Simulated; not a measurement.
Consider MnO2 (1T sheet).

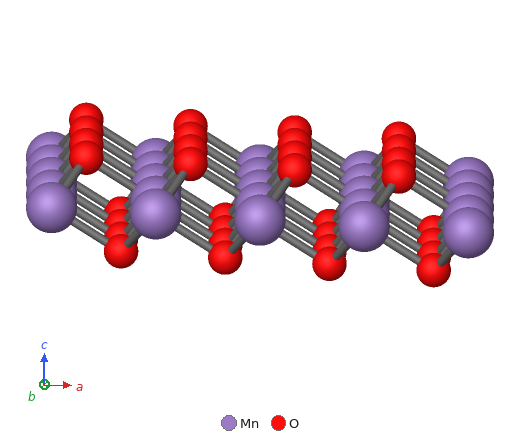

The structure (manganese light purple, oxygen red). 4×4×1 cells are drawn. Some periodic images of atoms are drawn too.

The cell holds 3 atoms: 1 Mn and 2 O. Cell: a = 2.735 Å, b = 2.735 Å, c = 28.557 Å, α = 90.0°, β = 90.0°, γ = 120.0°. Vacuum lies along c.

```xyz
3
Lattice="0.0000 -1.9338 1.9338 1.9338 0.0000 -1.9338 16.4876 16.4876 16.4876" Properties=species:S:1:pos:R:3
Mn    5.3055    5.3055    5.3055
O     7.1704    5.2366    5.2366
O     5.3744    3.4406    5.3744
```

The structure was relaxed with PBEsol. The structure was generated from a model, not taken from a measurement. The runs that relaxed it are not among those shown. The program's search for lower electronic states was switched off, so nothing shows that the state found is the lowest. PAW set soft_2, made with PBE.

A constrained-RPA run (non-magnetic PBEsol; Mn t2g + anion p, bands v8 to c1, 6×6×1 mesh, medium accuracy) builds 9 functions on bands 8.2 eV wide, with 15.0 electrons in the window. The bare on-site interaction is 22.3 eV and the bare J 0.84 eV.

Estimate U, U′ and J.

On the Mn t2g shell, U = 6.28 eV (28 % of the bare value), U′ = 4.95 eV, J = 0.66 eV.

The parent state is non-magnetic and the interaction static (zero frequency); U depends on the window and the orbitals, so it belongs to this model alone. A window that holds the anion p bands defines a model with explicit ligands; its U belongs to that model and is not the U of DFT+U.

The run (SCF and constrained RPA, PBEsol, MnO2, 3 atoms, k-mesh 12×12×1, cutoff 420 eV, screening k-mesh 6×6×1) took 4.2 min on 4 threads of Arm Neoverse V1, shared host.

[Paths, hosts, dates, memory and timing lines, banners, echoed tables and standing remarks are left out of the program output.]

[Logs are printed without paths, hosts, clocks, repeated set-up lines and the standing remarks that a program may print on its own settings, such as how far it seeks lower states.]

[Runs of the session that timed out or met a known fault of the program may be left out.]

[Hosts, paths, dates, database ids (printed as entryN), source tags and the programs' standing remarks are cut or masked in the printed files.]
